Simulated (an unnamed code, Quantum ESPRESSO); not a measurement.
**Mode couplings of Pt (Fm-3m) in a second program**

Aim: mode couplings and λ of Pt (Fm-3m) by double-delta sums in Quantum ESPRESSO. The first relaxation steps of the session are not shown, so no cell shown is the starting entry, unless a step says so.

Program: the unnamed code and Quantum ESPRESSO 7.5. Level of theory: DFT PBE, scalar-relativistic, plane waves, PAW, in the first sound run; inputs show where later runs differ. Results are calculated unless marked as measured.

## Step 1: The cell after earlier relaxation steps

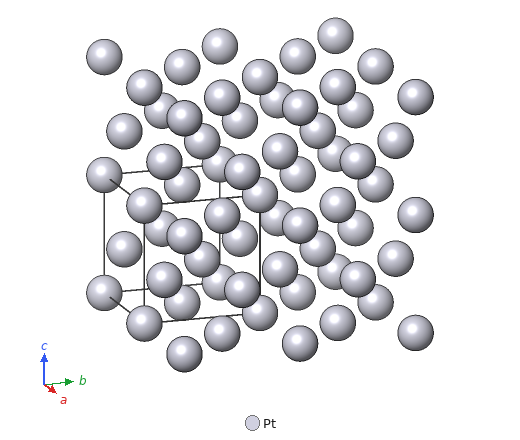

The cell as given, slightly off an axis (platinum light grey). 2×2×2 cells are drawn. This picture shows the conventional cell, with its axes. Some periodic images of atoms are drawn too.

## Step 2: Relaxing cell and atoms

Lattice constant and positions set the bands and the force constants, so the cell is relaxed first. Earlier relaxation steps are not shown.

File input.yaml:

```yaml
crystal:
  lattice:
    - [0.0, 1.9836410159, 1.9836410159]
    - [1.9836410159, 0.0, 1.9836410159]
    - [1.9836410159, 1.9836410159, 0.0]
  atoms:
    - { symbol: Pt, position: [0.0, 0.0, 0.0] }
kpoints:
  mp_grid: { grid: [12, 12, 12] }
hamiltonian:
  xc: pbe
scf:
  occupations: { method: gaussian, width: 0.1 }
output:
  forces: true
  stress: true
  eigenvalues: true
relax:
  adjacent_minimum: "off"
  f_tol: 0.005
  max_steps: 80
  cell: { stress_tol: 0.05 }
```

Started as:

```
dft run input.yaml --threads 4 --pin off --max-ram 8192MiB --backend cpu --events-out ev --progress --plain --runs-dir out
```

Numbers of over 12 decimals in the logs are rounded to 6 here.

Log:

```text
[the first part of the log is left out]
  E_local      = -1510.524703  (includes V_loc(G=0)·N_el)
  E_nonlocal   = 199.856292
  E_hartree    = 559.545800
  E_xc         = -261.595216
  E_vxc        = -302.593176  (∫ρ·V_xc dr)
  E_paw        = -9453.913515  (= ΣΔE_a)
  E_vpaw       = -288.300779  (= ΣTr[D̂ρ^β])
  E_aug_tail   = 0.000204  (compensation charges beyond the density's cutoff)
  E_ewald      = -2693.452240
  E_smearing   = -0.010740  (= −TS)
  E_closure    = -0.000000  (closes the sum)
  Σ components = -12523.022390   (vs F -12523.022390, Δ=0.00e0)
--- Forces (eV/Å), atoms counted from 1 ---
  atom   1  Pt    -0.00000000     0.00000000     0.00000000
  max |Σ_I F_I| component: 9.04e-32 eV/Å
--- Stress (GPa, compression-positive) ---
       -0.008239      -0.000000      -0.000000
       -0.000000      -0.008239      -0.000000
       -0.000000      -0.000000      -0.008239
  P = ⅓ Tr σ = -0.0082 GPa (-0.082 kbar)
--- Band table (eV; the first three rows and the last of 72) ---
  k-point 0: bands = ["-76.0866", "-30.1049", "-30.1049", "-30.1049", "12.4476", "18.6991", "18.6991", "18.6991", "20.7329", "20.7329", "36.9777", "41.7136", "41.7136"]
  k-point 1: bands = ["-76.0848", "-30.1330", "-30.1090", "-30.1090", "12.7164", "18.5867", "18.8017", "18.8017", "20.6797", "20.6797", "37.3724", "40.3960", "42.1089"]
  k-point 2: bands = ["-76.0797", "-30.2096", "-30.1201", "-30.1201", "13.4634", "18.3615", "19.0104", "19.0104", "20.6389", "20.6389", "37.9799", "38.3264", "43.1994"]
  k-point 71: bands = ["-76.0498", "-30.3791", "-30.3791", "-30.2638", "16.9318", "17.9752", "17.9752", "20.3956", "22.7409", "29.1440", "30.3681", "30.3681", "34.0002"]
--- Relaxed structure (3 steps of the walk, 2 accepted, 1 SCFs on fresh bases) ---
  F+E_penalty+E_count = -12523.02239012 eV   max|allowed force component| = 0.000e0 eV/Å   (the final SCF, on the basis selected at the relaxed cell)
  cell:  # Å, volume = 15.6528 Å³
    - [0, 1.985427, 1.985427]
    - [1.985427, 0, 1.985427]
    - [1.985427, 1.985427, 0]
  atoms:
    - { symbol: Pt, position: [0.0, 0.0, 0.0] }
```

The job ended after 1.3 s (4 threads of Intel Xeon 6975P-C (Granite Rapids), shared host; peak memory 0.33 GiB).

Little changed from the start: no atom moved by 0.005 Å and no cell edge by 0.1 %.

Numbers from this step:

* pressure: -0.008239 GPa
* volume per atom: 15.65 Å³
* metallic on mesh: yes
* gap on the k-mesh: 0 eV

The largest force is now zero by symmetry and the largest stress component 0.0082 GPa.

## Step 3: Ground state with pw.x

ph.x needs a tightly converged ground state on the same k mesh; the cell is that of the step before.

This step: DFT PBE, scalar-relativistic, plane waves, GBRV ultrasoft pseudopotentials (Quantum ESPRESSO 7.5).

File pw.in:

```
 &control
    calculation='scf',
    prefix='x',
    outdir='./tmp',
    pseudo_dir='./pseudo',
    tprnfor=.true.,
    tstress=.true.,
 /
 &system
    ibrav=0,
    nat=1,
    ntyp=1,
    ecutwfc=45.0,
    ecutrho=360.0,
    occupations='smearing',
    smearing='fd',
    degauss=0.00734986,
    nbnd=15,
 /
 &electrons
    conv_thr=1.0d-11,
    mixing_beta=0.5,
 /
ATOMIC_SPECIES
 Pt    195.0840  Pt.upf
CELL_PARAMETERS angstrom
     0.000000000    1.985426503    1.985426503
     1.985426503    0.000000000    1.985426503
     1.985426503    1.985426503    0.000000000
ATOMIC_POSITIONS crystal
 Pt     0.000000000   0.000000000   0.000000000
K_POINTS automatic
 12 12 12 0 0 0
```

Started as:

```
OMP_NUM_THREADS=1 mpirun -n 4 pw.x -nk 4 -in pw.in > pw.x.log
```

Log:

```text
Program PWSCF v.7.5

     This program is part of the open-source Quantum ESPRESSO suite
     for quantum simulation of materials; please cite
         "P. Giannozzi et al., J. Phys.:Condens. Matter 21 395502 (2009);
         "P. Giannozzi et al., J. Phys.:Condens. Matter 29 465901 (2017);
         "P. Giannozzi et al., J. Chem. Phys. 152 154105 (2020);
     in publications or presentations arising from this work. More details at

     Message from routine setup:
     using ibrav=0 with symmetry is DISCOURAGED, use correct ibrav instead

     G-vector sticks info
     --------------------
     sticks:   dense  smooth     PW     G-vecs:    dense   smooth      PW
     Sum         691     349    121                12051     4285     869

     Using Slab Decomposition

     bravais-lattice index     =            0
     lattice parameter (alat)  =       5.3060  a.u.
     unit-cell volume          =     105.6302 (a.u.)^3
     number of atoms/cell      =            1
     number of atomic types    =            1
     number of electrons       =        16.00
     number of Kohn-Sham states=           15
     kinetic-energy cutoff     =      45.0000  Ry
     charge density cutoff     =     360.0000  Ry
     scf convergence threshold =      1.0E-11
     mixing beta               =       0.5000
     number of iterations used =            8  plain     mixing
     Exchange-correlation=  SLA  PW   PBX  PBC
                           (   1   4   3   4   0   0   0)

     celldm(1)=   5.306005  celldm(2)=   0.000000  celldm(3)=   0.000000
     celldm(4)=   0.000000  celldm(5)=   0.000000  celldm(6)=   0.000000

     crystal axes: (cart. coord. in units of alat)
               a(1) = (   0.000000   0.707107   0.707107 )
               a(2) = (   0.707107   0.000000   0.707107 )
               a(3) = (   0.707107   0.707107   0.000000 )

     reciprocal axes: (cart. coord. in units 2 pi/alat)
               b(1) = ( -0.707107  0.707107  0.707107 )
               b(2) = (  0.707107 -0.707107  0.707107 )
               b(3) = (  0.707107  0.707107 -0.707107 )

     PseudoPot. # 1 for Pt read from file:
     ./pseudo/Pt.upf
     Pseudo is Ultrasoft + core correction, Zval = 16.0
     Using radial grid of  985 points,  6 beta functions with:
                l(1) =   0
                l(2) =   0
                l(3) =   1
                l(4) =   1
                l(5) =   2
                l(6) =   2
     Q(r) pseudized with  8 coefficients,  rinner =    1.300   1.300   1.300
                                                       1.300   1.300

     atomic species   valence    mass     pseudopotential
     Pt               16.00   195.08400     Pt( 1.00)

     48 Sym. Ops., with inversion, found

   Cartesian axes

     site n.     atom                  positions (alat units)
         1        Pt     tau(   1) = (   0.0000000   0.0000000   0.0000000  )

     number of k points=    72  Fermi-Dirac smearing, width (Ry)=  0.0073
                       cart. coord. in units 2pi/alat
        k(    1) = (   0.0000000   0.0000000   0.0000000), wk =   0.0011574
        k(    2) = (   0.0589256   0.0589256  -0.0589256), wk =   0.0092593
        k(    3) = (   0.1178511   0.1178511  -0.1178511), wk =   0.0092593
        k(    4) = (   0.1767767   0.1767767  -0.1767767), wk =   0.0092593
        k(    5) = (   0.2357023   0.2357023  -0.2357023), wk =   0.0092593
        k(    6) = (   0.2946278   0.2946278  -0.2946278), wk =   0.0092593
        k(    7) = (  -0.3535534  -0.3535534   0.3535534), wk =   0.0046296
        k(    8) = (   0.1178511   0.0000000  -0.0000000), wk =   0.0069444
        k(    9) = (   0.1767767   0.0589256  -0.0589256), wk =   0.0277778
        k(   10) = (   0.2357023   0.1178511  -0.1178511), wk =   0.0277778
        k(   11) = (   0.2946278   0.1767767  -0.1767767), wk =   0.0277778
        k(   12) = (   0.3535534   0.2357023  -0.2357023), wk =   0.0277778
        k(   13) = (  -0.2946278  -0.4124790   0.4124790), wk =   0.0277778
        k(   14) = (  -0.2357023  -0.3535534   0.3535534), wk =   0.0277778
        k(   15) = (  -0.1767767  -0.2946278   0.2946278), wk =   0.0277778
        k(   16) = (  -0.1178511  -0.2357023   0.2357023), wk =   0.0277778
[...]
k(   65) = (  -0.2357023  -0.4714045   0.7071068), wk =   0.0277778
        k(   66) = (  -0.1767767  -0.4124790   0.6481812), wk =   0.0555556
        k(   67) = (  -0.1178511  -0.3535534   0.5892557), wk =   0.0277778
        k(   68) = (  -0.1178511  -0.4714045   0.7071068), wk =   0.0277778
        k(   69) = (  -0.0589256  -0.4124790   0.6481812), wk =   0.0555556
        k(   70) = (   0.0000000  -0.3535534   0.5892557), wk =   0.0277778
        k(   71) = (  -0.7071068   0.2357023   0.0000000), wk =   0.0138889
        k(   72) = (  -0.7071068   0.3535534   0.0000000), wk =   0.0069444

     Dense  grid:    12051 G-vectors     FFT dimensions: (  36,  36,  36)

     Smooth grid:     4285 G-vectors     FFT dimensions: (  24,  24,  24)

     Initial potential from superposition of free atoms

     starting charge      15.5000, renormalised to      16.0000

     negative rho (up, down):  1.914E-01 0.000E+00
     Starting wfcs are   12 randomized atomic wfcs +    3 random wfcs

     Self-consistent Calculation

     iteration #  1     ecut=    45.00 Ry     beta= 0.50
     Davidson diagonalization with overlap
     ethr =  1.00E-02,  avg # of iterations =  4.8

     negative rho (up, down):  1.782E-01 0.000E+00

     total energy              =    -210.52532552 Ry
     estimated scf accuracy    <       0.77324444 Ry

     iteration #  2     ecut=    45.00 Ry     beta= 0.50
     Davidson diagonalization with overlap
     ethr =  4.83E-03,  avg # of iterations =  2.0

     negative rho (up, down):  1.789E-01 0.000E+00

     total energy              =    -210.69636594 Ry
     estimated scf accuracy    <       0.00942951 Ry

     iteration #  3     ecut=    45.00 Ry     beta= 0.50
     Davidson diagonalization with overlap
     ethr =  5.89E-05,  avg # of iterations =  3.6

     negative rho (up, down):  1.778E-01 0.000E+00

     total energy              =    -210.69830992 Ry
     estimated scf accuracy    <       0.00077339 Ry

     iteration #  4     ecut=    45.00 Ry     beta= 0.50
     Davidson diagonalization with overlap
     ethr =  4.83E-06,  avg # of iterations =  4.8

     negative rho (up, down):  1.779E-01 0.000E+00

     total energy              =    -210.69835192 Ry
     estimated scf accuracy    <       0.00000487 Ry

[...]
20.0276  36.7421  40.0510  40.9614  40.9614  48.2020  49.9752

          k = 0.1768 0.0589-0.0589 (   542 PWs)   bands (ev):

   -31.0705 -31.0102 -31.0048  12.6043  17.4299  18.3013  18.3154  19.4758
    20.1114  37.5200  38.2693  41.1948  41.8922  46.7736  48.2521

          k = 0.2357 0.1179-0.1179 (   545 PWs)   bands (ev):

   -31.1626 -31.0264 -31.0177  13.5460  17.2677  18.3210  18.4521  19.6732
    20.3554  35.6808  38.1728  41.5356  42.8082  45.1644  46.6447

          k = 0.2946 0.1768-0.1768 (   540 PWs)   bands (ev):

   -31.2623 -31.0414 -31.0349  14.3891  17.6352  18.0545  18.3544  20.4574
    20.8620  32.6677  37.5068  41.0212  42.6023  46.1098  46.5171

          k = 0.3536 0.2357-0.2357 (   539 PWs)   bands (ev):

   -31.3431 -31.0518 -31.0512  14.6991  17.7991  18.1655  18.7738  21.3614
    21.5794  29.5239  36.5893  40.0669  41.0586  47.6211  48.2563

          k =-0.2946-0.4125 0.4125 (   541 PWs)   bands (ev):

   -31.3842 -31.0637 -31.0532  14.7326  17.6827  18.0352  19.7918  21.5242
    22.7861  27.1798  36.1321  39.6859  39.8031  48.7639  49.2680

          k =-0.2357-0.3536 0.3536 (   540 PWs)   bands (ev):

   -31.3753 -31.0674 -31.0469  14.7371  17.7318  18.0334  19.6578  21.2083
    22.6022  27.7981  36.2170  39.2608  40.6657  48.0185  49.1376

          k =-0.1768-0.2946 0.2946 (   537 PWs)   bands (ev):

   -31.3188 -31.0617 -31.0339  14.6611  17.9073  18.1692  18.4691  20.5465
    21.7086  30.5763  36.8205  39.8402  42.6070  45.6835  48.2014

          k =-0.1179-0.2357 0.2357 (   538 PWs)   bands (ev):

   -31.2295 -31.0478 -31.0176  14.1679  17.4775  18.1893  18.3760  19.8349
    20.9079  33.7038  37.7310  41.0117  43.3993  45.3450  46.2899

          k =-0.0589-0.1768 0.1768 (   545 PWs)   bands (ev):

[...]
k =-0.0000-0.1179 0.1179 (   539 PWs)   bands (ev):

[...]
k = 0.2357 0.0000-0.0000 (   548 PWs)   bands (ev):

[...]
k = 0.2946 0.0589-0.0589 (   541 PWs)   bands (ev):

[...]
k = 0.3536 0.1179-0.1179 (   537 PWs)   bands (ev):

[...]
k = 0.4125 0.1768-0.1768 (   535 PWs)   bands (ev):

[...]
k =-0.2357-0.4714 0.4714 (   540 PWs)   bands (ev):

[...]
k =-0.1768-0.4125 0.4125 (   538 PWs)   bands (ev):

[...]
k =-0.1179-0.3536 0.3536 (   541 PWs)   bands (ev):

[...]
k =-0.0589-0.2946 0.2946 (   539 PWs)   bands (ev):

[...]
k = 0.0000-0.2357 0.2357 (   537 PWs)   bands (ev):

[...]
k = 0.3536 0.0000 0.0000 (   528 PWs)   bands (ev):

[...]
k = 0.4125 0.0589-0.0589 (   541 PWs)   bands (ev):

[...]
k = 0.4714 0.1179-0.1179 (   541 PWs)   bands (ev):

[...]
k =-0.1768-0.5303 0.5303 (   538 PWs)   bands (ev):

[...]
k =-0.1179-0.4714 0.4714 (   534 PWs)   bands (ev):

[...]
k =-0.0589-0.4125 0.4125 (   534 PWs)   bands (ev):

[...]
k = 0.0000-0.3536 0.3536 (   540 PWs)   bands (ev):

[...]
k = 0.4714 0.0000-0.0000 (   540 PWs)   bands (ev):

[...]
k = 0.5303 0.0589-0.0589 (   537 PWs)   bands (ev):

[...]
k =-0.1179-0.5893 0.5893 (   536 PWs)   bands (ev):

[...]
k =-0.0589-0.5303 0.5303 (   535 PWs)   bands (ev):

[...]
k = 0.5893 0.0000-0.0000 (   540 PWs)   bands (ev):

[...]
k = 0.0000-0.5893 0.5893 (   542 PWs)   bands (ev):

[...]
k =-0.7071 0.0000 0.0000 (   524 PWs)   bands (ev):

[...]
k = 0.2357 0.1179 0.0000 (   552 PWs)   bands (ev):

[...]
k = 0.2946 0.1768-0.0589 (   542 PWs)   bands (ev):

[...]
k = 0.3536 0.2357-0.1179 (   539 PWs)   bands (ev):

[...]
k = 0.3536 0.1179 0.0000 (   542 PWs)   bands (ev):

[...]
k = 0.4125 0.1768-0.0589 (   537 PWs)   bands (ev):

[...]
k = 0.0000-0.2357 0.3536 (   535 PWs)   bands (ev):

[...]
k = 0.4714 0.1179-0.0000 (   535 PWs)   bands (ev):

[...]
k = 0.0000-0.3536 0.4714 (   539 PWs)   bands (ev):

[...]
k =-0.1179-0.5893 0.7071 (   537 PWs)   bands (ev):

[...]
k =-0.0589-0.5303 0.6482 (   532 PWs)   bands (ev):

[...]
k =-0.0000-0.4714 0.5893 (   530 PWs)   bands (ev):

[...]
k =-0.7071 0.1179-0.0000 (   532 PWs)   bands (ev):

[...]
k =-0.2357-0.4714 0.7071 (   535 PWs)   bands (ev):

   -31.2933 -31.1571 -31.0825  16.0555  16.4705  17.3889  20.0025  20.5073
    23.3790  31.9134  33.9278  36.9638  43.4488  43.4730  49.1900

          k =-0.1768-0.4125 0.6482 (   540 PWs)   bands (ev):

   -31.3044 -31.1931 -31.0991  16.2814  16.7114  17.3293  19.7227  21.1203
    25.0117  29.6774  33.2139  35.8974  42.4738  45.4260  49.7888

          k =-0.1179-0.3536 0.5893 (   534 PWs)   bands (ev):

   -31.3071 -31.2065 -31.1062  16.4137  16.5301  17.6496  19.4964  21.3479
    26.8917  27.3904  33.4426  35.2370  42.1034  46.3560  49.8754

          k =-0.1179-0.4714 0.7071 (   540 PWs)   bands (ev):

   -31.3130 -31.1890 -31.1252  15.8645  16.2044  18.1060  20.3038  21.4868
    25.3486  30.2577  32.1038  34.3818  44.2314  44.2691  48.5531

          k =-0.0589-0.4125 0.6482 (   532 PWs)   bands (ev):

   -31.2906 -31.2287 -31.1316  16.0767  16.6150  17.7596  19.8034  21.7111
    27.3075  28.7368  31.3237  33.9362  43.8740  46.1446  48.5492

          k = 0.0000-0.3536 0.5893 (   530 PWs)   bands (ev):

   -31.2735 -31.2461 -31.1201  16.3366  16.9556  17.2016  19.6762  21.4823
    26.4940  30.3199  30.4084  34.7540  43.5855  45.6205  49.8514

          k =-0.7071 0.2357 0.0000 (   534 PWs)   bands (ev):

   -31.3171 -31.2006 -31.1438  15.6944  16.1073  18.6383  20.1873  21.9354
    27.3629  28.6003  31.3487  33.1849  44.5289  45.3744  47.5040

          k =-0.7071 0.3536 0.0000 (   524 PWs)   bands (ev):

   -31.2590 -31.2590 -31.1445  16.1410  17.1820  17.1820  19.5977  21.9364
    28.3325  29.5738  29.5738  33.2122  45.6533  45.6533  48.1022

     the Fermi energy is    21.4996 ev

!    total energy              =    -210.69835348 Ry
     estimated scf accuracy    <          4.7E-12 Ry
     smearing contrib. (-TS)   =      -0.00394888 Ry
     internal energy E=F+TS    =    -210.69440460 Ry

     The total energy is F=E-TS. E is the sum of the following terms:
     one-electron contribution =     -22.80135118 Ry
     hartree contribution      =      25.41863151 Ry
     xc contribution           =     -56.89482503 Ry
     ewald contribution        =    -156.41685990 Ry

     convergence has been achieved in   8 iterations

     negative rho (up, down):  1.780E-01 0.000E+00

     Forces acting on atoms (cartesian axes, Ry/au):

     atom    1 type  1   force =     0.00000000    0.00000000    0.00000000

     Total force =     0.000000     Total SCF correction =     0.000000

     Computing stress (Cartesian axis) and pressure

     negative rho (up, down):  1.780E-01 0.000E+00
          total   stress  (Ry/bohr**3)                   (kbar)     P=       -8.42
  -0.00005723   0.00000000   0.00000000           -8.42        0.00        0.00
   0.00000000  -0.00005723  -0.00000000            0.00       -8.42       -0.00
   0.00000000   0.00000000  -0.00005723            0.00        0.00       -8.42

     Writing all to output data dir ./tmp/x.save/ :
     XML data file, charge density, pseudopotentials, collected wavefunctions

   JOB DONE.
```

Numbers from this step:

```
pressure : -0.842 GPa
```

With these potentials, mesh and smearing the cell is at -0.84 GPa.

[end of part 1 of 4]

[Logs are printed without paths, hosts, clocks, repeated set-up lines and the standing remarks that a program may print on its own settings, such as how far it seeks lower states.]

[Hosts, paths, dates, database ids (printed as entryN), source tags and the programs' standing remarks are cut or masked in the printed files.]
